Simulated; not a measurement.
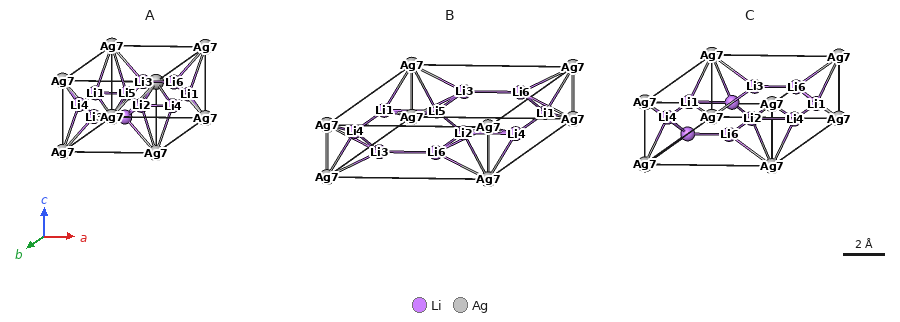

3 geometries from one relaxation of crystalline Li6Ag (a generated structure, set up in P6/mmm) (coarse preliminary run), in shuffled order. Style: ball-and-stick. Shown: the cell of the calculation, from a free direction.

Level of theory: DFT PBE, scalar-relativistic, plane waves, PAW. (plane-wave cutoff 420 eV; k-point mesh 6 × 6 × 4; occupations gaussian; smearing width 0.1 eV; no spin polarisation; cell and atoms relaxed; force threshold 0.04 eV/Å; at most 70 steps)

Q: Order the frames from highest to lowest energy.

A: A, C, B. They are steps 0, 8, 24, at +14.188 eV per cell of the calculation, +3.948 eV per cell of the calculation relative to the last. The largest moves relative to the cell, 0.068 Å, are those of Li1, Li2, Li3, Li4, Li5 and Li6. Li6 goes along +a. Ag stays in place. Cell: a = b 4.594 → 7.922 Å (+72.4 %), c 3.893 → 2.850 Å (−26.8 %). Volume +117.7 %. Near-neighbour distances that change, for instance: Li1–Li4 1.529 → 2.773 Å, Ag7–Ag7 3.893 → 2.850 Å, Li1–Li1 3.893 → 2.850 Å, Li1–Li5 1.533 → 2.574 Å. Among the angles between lasting bonds that change: Ag7–Li1–Ag7 103.6° → 57.9°, Li4–Li1–Ag7 128.2° → 151.0°, Li5–Li1–Ag7 72.0° → 64.1°. The space group stays P6/mmm (No. 191). Over 21 accepted moves (24 points after the start) the energy falls by 14.188 eV per cell of the calculation. The largest force component goes from 0.74 to 0.035 eV/Å. The pressure goes from 46.99 to 0.12 GPa. The SCF was repeated 3 times at an unchanged geometry on a basis and grid sized afresh for the cell, which shifted the energy by 1.160 eV per cell of the calculation at most. The run took 89 s on 1 thread of Arm Neoverse V1, with other jobs on the host, peak memory 0.41 GiB.

Limits of the set-up: the k-point mesh may be coarse for a cell with partly filled bands.
